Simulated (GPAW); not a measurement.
## W chain with an O atom bridging one bond: current against bias, fitted and tested on a withheld row

System: W chain with an O atom bridging one bond, 14 W and 1 O in the cell. Cell as run: a = 9.000, b = 9.000, c = 31.700 Å, angles 90.0, 90.0, 90.0°, 15 atoms. From the study “Settings that the conductance of a W chain with an O atom bridging one bond needs”.

Method: GPAW LCAO, PAW setups; Landauer transmission from Green's functions with principal layers (ASE), zero bias; GPAW LCAO, PAW setups; Landauer transmission from Green's functions with principal layers (ASE), zero bias (GPAW 26.7.0). Settings shared by all rows: DZP basis, PBE, grid spacing 0.18 Å, smearing width 0.1 eV, energies (-2, 2, 0.05) eV, broadening 0.0001 eV, 1×1×3 SCF mesh, 10 k-points along the leads, period 11.25 Å, temperature 77 K. The geometry was built from estimated bond lengths and not relaxed, so the numbers describe this model structure. The run had no spin polarisation, so a magnetic state, which chains and small molecules with open shells often have, wasn't tested. Spin-orbit coupling is left out, which matters for the heavy atoms here. The currents use the zero-bias T(E) throughout, which holds only while the bias is small against the distance to the nearest feature.

Current through one cell, from the zero-bias transmission. not self-consistent under bias; the bias window is split evenly.

Computed values, one withheld:

| bias (V) | current (μA) |
| --- | --- |
| 0.1 | 36.7 |
| 0.2 | 73.4 |
| 0.5 | 182.9 |
| 1 | 360.4 |
| 1.5 | ? |
| 2 | 663.9 |

**Question.** Fit the rows given and predict the current at bias = 1.5 V.

**Law.** With a transmission fixed at zero bias and a window split evenly, the current is odd in the bias: the first term is the conductance and the next ones follow the change of the transmission across the window. In symbols, I = c1 V + c3 V³ + c5 V⁵, with current in μA.

**Fit.** Least squares on 5 rows gives c1 = 367.382, c3 = -6.3522 and c5 = -0.62644.

| bias (V) | computed | fit | computed − fit |
| --- | --- | --- | --- |
| 0.1 | 36.7 | 36.73 | -0.03 |
| 0.2 | 73.4 | 73.43 | -0.03 |
| 0.5 | 182.9 | 182.88 | 0.02 |
| 1 | 360.4 | 360.40 | 0.00 |
| 2 | 663.9 | 663.90 | 0.00 |

In this fit the linear term is a conductance of 4.74 G₀ (G₀ = 77.48 μS).

**Prediction.** At bias = 1.5 V the law predicts 524.88 μA. The computed value is 523.2 μA, 1.68 below the prediction (0.3 % of it). The row lies between fitted rows, so this is an interpolation. The miss is 80 times the rms residual of the fit, 0.02.

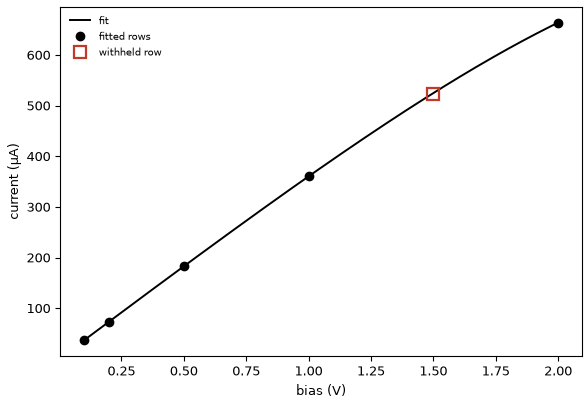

The rows, the fitted law and the withheld row.

Cost of the run (GPAW, transmission, PBE, LCAO, W14O, 15 atoms, k-mesh 1×1×3, basis dzp, transverse mesh 1×1): 4.9 min of wall time on 2 threads of Intel Xeon Platinum 8559C (Emerald Rapids), shared host.

[Hosts, paths, dates, database ids (printed as entryN), source tags and the programs' standing remarks are cut or masked in the printed files.]
